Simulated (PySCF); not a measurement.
C$_{4}$H$_{6}$GaNO$_{2}$

```yaml
atoms:
  - { symbol: N, position_ang: [1.9269, 0.0082, 0.9290] }
  - { symbol: C, position_ang: [2.3176, -0.5116, -0.1547] }
  - { symbol: Ga, position_ang: [0.6458, -0.6488, -1.3109] }
  - { symbol: O, position_ang: [-0.2397, 1.0821, -1.1546] }
  - { symbol: C, position_ang: [-1.0932, 1.4221, -0.2859] }
  - { symbol: C, position_ang: [-1.7542, 0.5787, 0.5955] }
  - { symbol: C, position_ang: [-1.5259, -0.7898, 0.5946] }
  - { symbol: O, position_ang: [-0.7259, -1.4180, -0.1566] }
  - { symbol: H, position_ang: [2.6343, 0.1616, 1.6546] }
  - { symbol: H, position_ang: [3.3658, -0.7941, -0.3310] }
  - { symbol: H, position_ang: [0.3718, -1.1699, -2.7406] }
  - { symbol: H, position_ang: [-1.3443, 2.4922, -0.2547] }
  - { symbol: H, position_ang: [-2.4721, 0.9927, 1.2826] }
  - { symbol: H, position_ang: [-2.1077, -1.4057, 1.2954] }
```

Geometry: GFN2-xTB.

Computed with PySCF, PBE0/def2-SVPD, SCF density, gas phase.

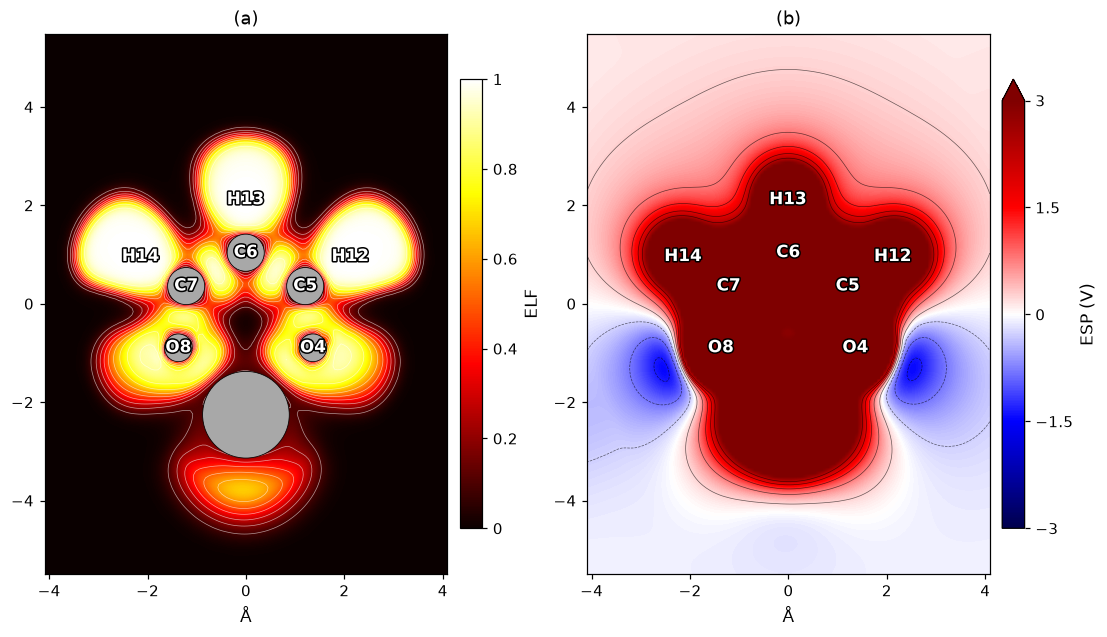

Figure 1. (a) ELF; (b) molecular electrostatic potential on the plane of atoms C6, C7 and H14. Grey discs cover the atomic cores in the ELF map.

Question: What does the map show?

Answer: The plane passes through O, C and H nuclei. C–O (1.26 Å): the ELF peaks at about 0.90 between the atoms; a short, strongly polar bond. C–C (1.39 Å): the ELF peaks at about 0.95 between the atoms: localised, covalent bonding. C–H (1.08 Å): the ELF climbs to about 1 towards the hydrogen, as it does in any bond to H; an ordinary covalent bond to hydrogen. The ELF also peaks beside O8 and O4, away from the bonds: lone-pair regions. In this plane, outside the dense part of the molecule, the potential is most negative (−1.5 V) near O4 and O8.

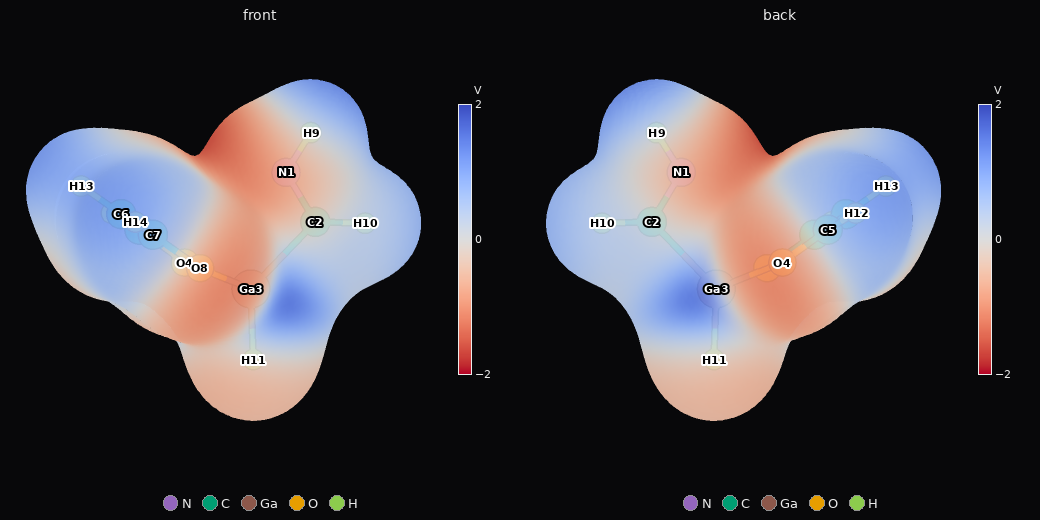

Figure 2. The molecular electrostatic potential painted on the density surface at 0.002 e/bohr³, seen from the front and from behind; red is negative and blue positive.

Question: Which sites attract a positive test charge, and which a negative one?

Answer: A positive charge is drawn to the negative regions and a negative charge to the positive ones. The most negative region (about −1.5 V, or −35 kcal/mol for a unit charge) lies over N1, the most positive (about +1.4 V, or +32 kcal/mol for a unit charge) over Ga3. N1 is a likely acceptor of a hydrogen bond.

Run time: the TDDFT PBE0/def2-SVPD run behind this (14 atoms in its input) took 49 s on one thread of Arm Neoverse V2, with a peak memory of 0.93 GiB. The host was shared with other jobs, which can slow a run.
